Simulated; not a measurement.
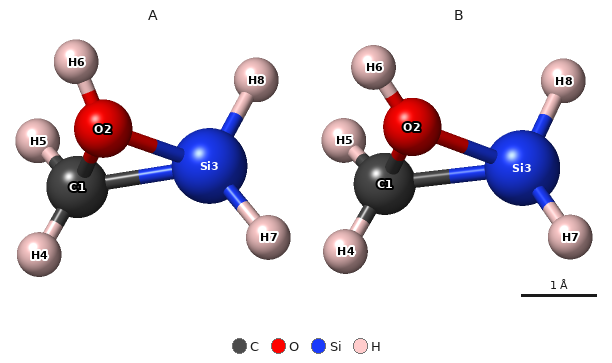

Two geometries of CH₅OSi (charge +1), drawn at one scale. One is the start of a relaxation, the other its converged end. A ball-and-stick model, seen face on.

Level of theory: RKS PBE0-D4/def2-TZVP. Settings: force threshold 0.005 eV/Å; at most 200 steps.

Which geometry has the lower energy?

Structure A is the relaxed one. The atom that moves furthest after the best rigid fit is H6 (0.16 Å). By element the largest moves are H 0.16 Å, Si 0.12 Å, O 0.06 Å, C 0.05 Å. Some distances before and after: O2–Si3 1.861 → 1.795 Å, C1–O2 1.470 → 1.532 Å, C1–Si3 1.874 → 1.823 Å, Si3–H7 1.446 → 1.466 Å. Among the angles between lasting bonds that change: Si3–O2–H6 139.9° → 125.7°, H7–Si3–H8 129.2° → 121.3°, O2–Si3–H7 102.3° → 109.1°. After 8 accepted moves (9 points after the start) the energy has fallen by 15.1 kJ/mol. The largest force component goes from 1.8 to 0.0027 eV/Å. The line search rejected the trial step at point 3 of the run, counted from 0. Cost: 23 s on 2 threads of Arm Neoverse V1 (shared host).
